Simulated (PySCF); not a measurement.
K⁻: atomic calculation

System: K⁻, configuration 1s2 2s2 2p6 3s2 3p6 4s2, multiplicity 1.
Method: unrestricted PBE, dyall-acv3z, non-relativistic, point nucleus (PySCF).

Input file:
```python
from pyscf import gto, scf, dft, mp, cc
import basis_set_exchange as bse
mol = gto.M(atom="K 0 0 0", charge=-1, spin=0, symmetry="D2h",
            basis=gto.basis.parse(bse.get_basis("dyall-acv3z", elements=["K"], fmt="nwchem")))
mf = dft.UKS(mol, xc="PBE")
mf.irrep_nelec = {'Ag': (4, 4), 'B1u': (2, 2), 'B2u': (2, 2), 'B3u': (2, 2)}
mf.kernel()
```

The script is an equivalent of what the driver set up; the driver started from orbitals of its own, so the log can be shorter than this script's would be, and it computed the properties (radii, ⟨L²⟩, response) afterwards. It held the occupations shell by shell, which the script's counts by irreducible representation don't always enforce.

The program's output (extracts):
```
damping factor = 0
level_shift factor = 0
DIIS = <class 'pyscf.scf.diis.CDIIS'>
diis_start_cycle = 1
diis_space = 10
diis_damp = 0
SCF conv_tol = 1e-09
SCF conv_tol_grad = None
number electrons alpha = 10  beta = 10
XC functionals = PBE
    J. P. Perdew, K. Burke, and M. Ernzerhof.,  Phys. Rev. Lett. 77, 3865 (1996)
    J. P. Perdew, K. Burke, and M. Ernzerhof.,  Phys. Rev. Lett. 78, 1396 (1997)
    J. P. Perdew, K. Burke, and M. Ernzerhof.,  Phys. Rev. Lett. 77, 3865 (1996)
    J. P. Perdew, K. Burke, and M. Ernzerhof.,  Phys. Rev. Lett. 78, 1396 (1997)
cycle= 1 E= -599.727520721347  delta_E= -0.0109  |g|= 0.0301  |ddm|= 0.373
cycle= 2 E= -599.725443165043  delta_E= 0.00208  |g|= 0.0397  |ddm|= 0.907
cycle= 3 E= -599.729200066707  delta_E= -0.00376  |g|= 0.00325  |ddm|= 0.727
cycle= 4 E= -599.729239691521  delta_E= -3.96e-05  |g|= 0.00116  |ddm|= 0.0959
cycle= 5 E= -599.729247352241  delta_E= -7.66e-06  |g|= 0.00028  |ddm|= 0.0284
cycle= 6 E= -599.729247835236  delta_E= -4.83e-07  |g|= 4e-05  |ddm|= 0.00965
cycle= 7 E= -599.729247845209  delta_E= -9.97e-09  |g|= 3.08e-06  |ddm|= 0.000983
cycle= 8 E= -599.72924784527  delta_E= -6.1e-11  |g|= 3.83e-07  |ddm|= 0.000125
converged SCF energy = -599.72924784527  <S^2> = -5.3290705e-15  2S+1 = 1
```

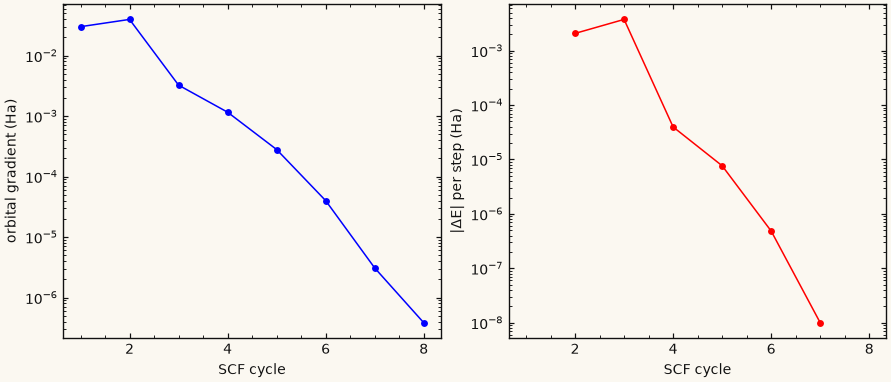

Figure 1. Convergence: orbital gradient and change of the energy from step to step (the smallest changes aren't drawn) against the SCF cycle. The residual falls almost steadily, with no more than small rises or pauses. It goes from 0.030 to 3.8×10⁻⁷ in 8 steps.

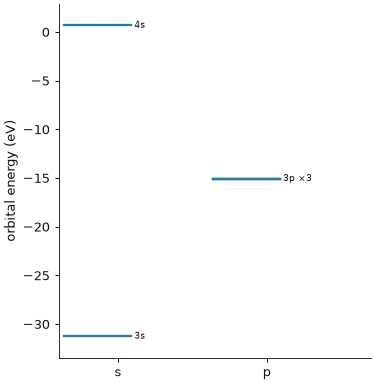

Figure 2. Orbital energies of the mean field, from the top down to −31.2 eV, by angular momentum; ×n counts the orbitals under one label. The highest filled orbital is 4s at 0.693 eV, the lowest empty one p at 1.08 eV. A filled level above zero isn't a property of the atom (see the remarks).

Results in brief:

- outcome: converged; a filled orbital lies above zero
- total energy: −599.729248 hartree
- kinetic energy: 599.079823 hartree
- SCF iterations: 8
- hardware: 1 CPU thread, shared host
- CPU time: 2 s (integrals apart)

Notes:

The highest filled orbital (4s, 0.693 eV) lies above zero. That is common for anions, where the functional's self-interaction leaves the outer electrons unbound; only the finite basis holds them, so such levels depend on it.
